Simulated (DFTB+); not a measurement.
C₂H₄AlFO: energy and gradient calculation

- system: C₂H₄AlFO
- method: GFN2-xTB, R-SCC, dispersion built in (DFTB+ 25.1)

The geometry comes from this level: GFN2-xTB.

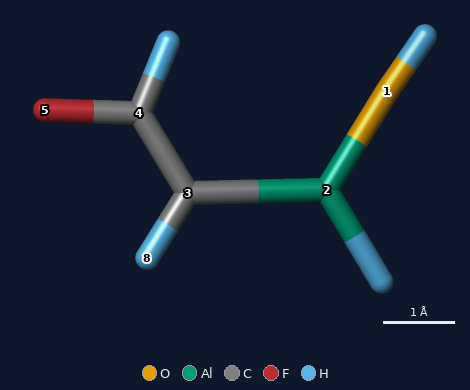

**Figure 1.** The structure as given in the input (stick view, seen on its broad side; atoms are numbered from 1 in the order of the input). Sticks mark near contacts.

**The input (dftb_in.hsd)**
```
# GFN2-XTB energy and gradient
Geometry = xyzFormat {
  <<< "input.xyz"
}
Hamiltonian = xTB {
  Method = "GFN2-xTB"
  MaxSCCIterations = 100
  Mixer = Anderson {
    MixingParameter = 0.1
  }
}
Analysis {
  PrintForces = Yes
}
Options {
  WriteResultsTag = Yes
}
ParserOptions {
  ParserVersion = 14
}
```

**File input.xyz**
```
9

O     -0.448190     2.090030    -0.341900
Al     0.275280     0.786580    -1.020350
C      0.380220    -0.976480    -0.116290
C     -0.203610    -1.158650     1.059140
F     -0.174200    -2.333590     1.727390
H     -0.857950     2.869160     0.009520
H      0.892020     0.976810    -2.399550
H      0.896850    -1.837490    -0.535550
H     -0.760420    -0.416370     1.617600
```

Launch command:
```bash
dftb+ > run.log
```

**Log**
```
|  DFTB+ development version (commit: a23bfb2)

Reading input file 'dftb_in.hsd'
Parser version: 14

--------------------------------------------------------------------------------

Processed input in HSD format written to 'dftb_pin.hsd'

Starting initialization...
--------------------------------------------------------------------------------
OpenMP threads:              1
Chosen random seed:          1409870910
Current stacksize:           unlimited
Mode:                        Static calculation
Self consistent charges:     Yes
SCC-tolerance:                 0.100000E-04
Max. scc iterations:                    100
Shell resolved Hubbard:      Yes
Spin polarisation:           No
Nr. of up electrons:            14.000000
Nr. of down electrons:          14.000000
Periodic boundaries:         No
Electronic solver:           Relatively robust
Mixer:                       Anderson mixer
Mixing parameter:                  0.100000
Nr. of chrg. vectors to mix:              4
Max. SCC-cycles:                        100
tblite library version:      0.3.0
-> parametrization:          GFN2-xTB
-> repulsion:                Yes
-> dispersion:               Yes
-> halogen bonding:          No
-> electrostatics:           Yes
   -> isotropic:             Yes
   -> anisotropic:           Yes
   -> third-order:           Yes
Electronic temperature:              0.950045E-03 H      0.258520E-01 eV
Initial charges:             Set automatically (system chrg:   0.000E+00)
Included shells:             O:  s, p
                            Al:  s, p, d
                             C:  s, p
                             F:  s, p
                             H:  s
Extra options:
                             Mulliken analysis
                             Force calculation
Force type                   original

--------------------------------------------------------------------------------

***  Geometry step: 0

 iSCC Total electronic   Diff electronic      SCC error
    1   -0.16169357E+02    0.00000000E+00    0.21773743E+01
    2   -0.16177049E+02   -0.16169357E+02    0.21751609E+01
    3   -0.16276757E+02   -0.76920471E-02    0.17970162E+01
    4   -0.16283469E+02   -0.99708344E-01    0.17648694E+01
    5   -0.16275686E+02   -0.67116205E-02    0.41951980E+00
    6   -0.16343161E+02    0.77822740E-02    0.34608886E+00
    7   -0.16361175E+02   -0.67474864E-01    0.16825673E+00
    8   -0.16363257E+02   -0.18014249E-01    0.66139648E-01
    9   -0.16363350E+02   -0.20816999E-02    0.55168744E-01
   10   -0.16363645E+02   -0.93233439E-04    0.44050676E-01
   11   -0.16363924E+02   -0.29448893E-03    0.26119277E-01
   12   -0.16363995E+02   -0.27863990E-03    0.12442652E-01
   13   -0.16364002E+02   -0.71462588E-04    0.95417734E-02
   14   -0.16364025E+02   -0.73839291E-05    0.61140233E-02
   15   -0.16364052E+02   -0.22883065E-04    0.41664970E-02
   16   -0.16364064E+02   -0.27124594E-04    0.36902523E-02
   17   -0.16364057E+02   -0.11609296E-04    0.32963213E-02
   18   -0.16364052E+02    0.73888193E-05    0.25971161E-02
   19   -0.16364050E+02    0.46922040E-05    0.14772071E-02
   20   -0.16364050E+02    0.23284074E-05    0.12056305E-02
   21   -0.16364049E+02   -0.16340955E-08    0.11198060E-02
   22   -0.16364046E+02    0.78740861E-06    0.61817981E-03
   23   -0.16364044E+02    0.32677672E-05    0.51985290E-03
   24   -0.16364044E+02    0.12650684E-05    0.54651708E-03
   25   -0.16364042E+02    0.69374122E-06    0.43966469E-03
   26   -0.16364042E+02    0.10957883E-05    0.23593260E-03
   27   -0.16364042E+02    0.54520317E-06    0.16332731E-03
   28   -0.16364042E+02    0.12209321E-06    0.12742325E-03
   29   -0.16364042E+02   -0.17274833E-06    0.10155634E-03
   30   -0.16364042E+02   -0.93967572E-07    0.78300169E-04
   31   -0.16364042E+02   -0.20474917E-06    0.74965812E-04
   32   -0.16364043E+02   -0.12317124E-06    0.64674363E-04
   33   -0.16364043E+02   -0.17766621E-06    0.40078453E-04
   34   -0.16364043E+02   -0.19951769E-06    0.27584258E-04
   35   -0.16364043E+02   -0.64976856E-07    0.24617656E-04
   36   -0.16364043E+02   -0.21793898E-07    0.21569238E-04
   37   -0.16364043E+02   -0.41620520E-07    0.17047971E-04
   38   -0.16364043E+02   -0.95832249E-08    0.97675849E-05

Total Energy:                      -16.2178823277 H         -441.3110 eV
Extrapolated to 0K:                -16.2178823277 H         -441.3110 eV
Total Mermin free energy:          -16.2178823277 H         -441.3110 eV
Force related energy:              -16.2178823277 H         -441.3110 eV

--------------------------------------------------------------------------------
--------------------------------------------------------------------------------
SCC                                    +       0.02 ( 89.8%)       0.05 ( 96.4%)
--------------------------------------------------------------------------------
Missing                                +       0.00 ( 10.2%)       0.00 (  3.6%)
Total                                  =       0.02 (100.0%)       0.06 (100.0%)
--------------------------------------------------------------------------------
```

**File detailed.out**
```
Fermi distribution function

Calculation with static geometry

********************************************************************************
 iSCC Total electronic   Diff electronic      SCC error
   38   -0.16364043E+02   -0.95832249E-08    0.97675849E-05
********************************************************************************

 Total charge:    -0.00000000

 Atomic gross charges (e)
 Atom           Charge
    1      -0.44574495
    2       0.35637738
    3      -0.15857046
    4       0.13644981
    5      -0.22263314
    6       0.31685574
    7      -0.11499584
    8       0.07311198
    9       0.05914948

Nr. of electrons (up):     28.00000000
Atom populations (up)
 Atom       Population
    1       6.44574495
    2       2.64362262
    3       4.15857046
    4       3.86355019
    5       7.22263314
    6       0.68314426
    7       1.11499584
    8       0.92688802
    9       0.94085052

l-shell populations (up)
 Atom Sh.   l       Population
    1   1   0       1.65145087
    1   2   1       4.79429408
    2   1   0       1.06288551
    2   2   1       0.71950097
    2   3   2       0.86123614
    3   1   0       1.13485588
    3   2   1       3.02371457
    4   1   0       1.06041570
    4   2   1       2.80313450
    5   1   0       1.80094710
    5   2   1       5.42168604
    6   1   0       0.68314426
    7   1   0       1.11499584
    8   1   0       0.92688802
    9   1   0       0.94085052

Orbital populations (up)
 Atom Sh.   l   m       Population  Label
    1   1   0   0       1.65145087  s
    1   2   1  -1       1.44520325  p_y
    1   2   1   0       1.68495229  p_z
    1   2   1   1       1.66413853  p_x
    2   1   0   0       1.06288551  s
    2   2   1  -1       0.27556590  p_y
    2   2   1   0       0.31491233  p_z
    2   2   1   1       0.12902274  p_x
    2   3   2  -2       0.21091868  d_xy
    2   3   2  -1       0.13048925  d_yz
    2   3   2   0       0.16651472  d_z2
    2   3   2   1       0.19484762  d_xz
    2   3   2   2       0.15846587  d_x2-y2
    3   1   0   0       1.13485588  s
    3   2   1  -1       1.09464961  p_y
    3   2   1   0       0.97568013  p_z
    3   2   1   1       0.95338483  p_x
    4   1   0   0       1.06041570  s
    4   2   1  -1       0.80615759  p_y
    4   2   1   0       0.96357755  p_z
    4   2   1   1       1.03339935  p_x
    5   1   0   0       1.80094710  s
    5   2   1  -1       1.64003314  p_y
    5   2   1   0       1.85251924  p_z
    5   2   1   1       1.92913366  p_x
    6   1   0   0       0.68314426  s
    7   1   0   0       1.11499584  s
    8   1   0   0       0.92688802  s
    9   1   0   0       0.94085052  s

Fermi level:                        -0.3177426220 H           -8.6462 eV
Band energy:                       -15.0717247268 H         -410.1225 eV
TS:                                  0.0000000000 H            0.0000 eV
Band free energy (E-TS):           -15.0717247268 H         -410.1225 eV
Extrapolated E(0K):                -15.0717247268 H         -410.1225 eV
Input / Output electrons (q):     28.0000000000     28.0000000000

Energy H0:                         -16.4224685516 H         -446.8781 eV
Energy SCC:                          0.0584256621 H            1.5898 eV
Total Electronic energy:           -16.3640428895 H         -445.2883 eV
Repulsive energy:                    0.1501349817 H            4.0854 eV
Total energy:                      -16.2178823277 H         -441.3110 eV
Extrapolated to 0:                 -16.2178823277 H         -441.3110 eV
Total Mermin free energy:          -16.2178823277 H         -441.3110 eV
Force related energy:              -16.2178823277 H         -441.3110 eV

Non-constrained calculation

SCC converged

Total Forces
    1     -0.000249482335      0.000006946813     -0.000125376174
    2      0.000372817699      0.000133833547      0.000206111444
    3     -0.000145515759     -0.000195018140     -0.000139349590
    4     -0.000015664161      0.000144208895     -0.000035359364
    5     -0.000012376563     -0.000018921672     -0.000006073332
    6      0.000041528238     -0.000085546243      0.000033522434
    7     -0.000067354919     -0.000016812233     -0.000036238839
    8      0.000008517009      0.000001477812      0.000013007994
    9      0.000067530792      0.000029831221      0.000089755426

Maximal derivative component:        0.372818E-03 au

Dipole moment:   -0.27557370    0.94531710   -0.03849988 au
Dipole moment:   -0.70043853    2.40275658   -0.09785694 Debye
```

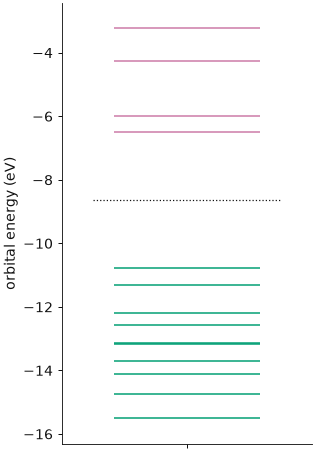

**Figure 2.** Orbital energies near the frontier; the dotted line parts filled from empty levels, and levels within 0.02 eV of each other stand side by side. Highest filled −10.79 eV, lowest empty −6.50 eV, 4.29 eV apart.

**Summary**

```json
{"quantity": "outcome", "value": "converged"}
{"quantity": "Mermin free energy", "value": "−16.217882 hartree"}
{"quantity": "basis functions", "value": "29"}
{"quantity": "largest force", "value": "0.023 eV/Å"}
{"quantity": "HOMO", "value": "−10.79 eV"}
{"quantity": "LUMO", "value": "−6.50 eV"}
{"quantity": "dipole moment", "value": "2.50 D"}
{"quantity": "hardware", "value": "1 thread of Intel Xeon (Sapphire Rapids), 192 GiB of memory available, shared host"}
{"quantity": "peak memory", "value": "0.071 GiB"}
```

Settings chosen away from the usual ones: mixer_damping.

Timing: the DFTB+ run behind this (9 atoms in its input) needed 0.1 s of wall time on one thread of Intel Xeon Platinum 8488C (Sapphire Rapids). The machine was shared, so the time is rough.
